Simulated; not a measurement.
# GaN: the cost of one run

Computed with an electronic-structure code (DFT PBE+D3(BJ), scalar-relativistic, plane waves, PAW, unless a step's input says otherwise).

3 further runs of the same task are left out: 1 that didn't finish, 2 set aside as unsound or not needed.

### Step 1. The starting structure

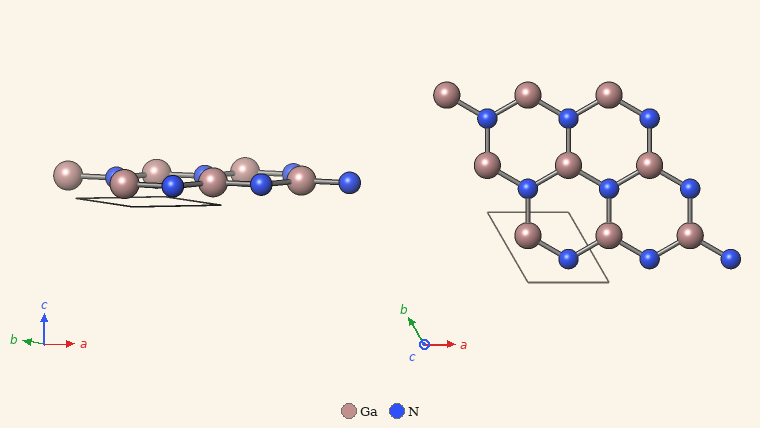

Start, viewed from the side (left, normal up) and from above (right); gallium pink, nitrogen blue; 3×3 surface cells (two deep in side views), with atoms on the cell's edges repeated; the outline under the slab is one cell, and the vacuum is left out.

Structure file:

```xyz
2
Lattice="3.2065 0.0000 0.0000 -1.6032 2.7769 0.0000 0.0000 0.0000 28.0000" Properties=species:S:1:pos:R:3 pbc="T T T"
Ga    0.0000    1.8513   14.0000
N     1.6032    0.9256   14.0000
```

The sheet was relaxed beforehand at this level: -4167.3832 eV a cell, gap on the mesh 2.19 eV, ionisation potential 5.29 eV, electron affinity 3.11 eV.

### Step 2. Level of theory: PBE+D3(BJ) with spin-orbit coupling

Along c the cell is not periodic, so the sheet has no images above or below.

Input file input.yaml:

```yaml
crystal:
  lattice:
    - [3.2064763424, 0.0, 0.0]
    - [-1.6032381712, 2.7768899692, 0.0]
    - [0.0, 0.0, 28.0]
  atoms:
    - { symbol: Ga, position: [0.3333333333, 0.6666666667, 0.5] }
    - { symbol: "N", position: [0.6666666667, 0.3333333333, 0.5] }
  periodic: [true, true, false]
basis:
  ecutwfc: 420
kpoints:
  mp_grid: { grid: [12, 12, 1] }
  band_path:
    path:
      - [0, 0, 0]
      - [0.5, 0, 0]
      - [0.3333333333333, 0.3333333333333, 0]
      - [0, 0, 0]
    npoints: 16
hamiltonian:
  xc: pbe
  dispersion: d3bj
scf:
  occupations: { method: gaussian, width: 0.02 }
output:
  forces: true
  stress: true
  eigenvalues: true
  populations: true
  write_density: true
  write_potential: true
  elf: true
  volumetric_format: npy
magnetization:
  noncollinear: true
  spin_orbit: true
```

On the command line:

```
$ dft run input.yaml --threads 1 --pin off --max-ram 2560MiB --backend cpu --events-out ev --progress --plain --runs-dir out
```

What time and memory should one allow on 1 thread of Intel Xeon Platinum 8488C (Sapphire Rapids), shared host?

About 55 s, with a peak of 0.8 GiB.
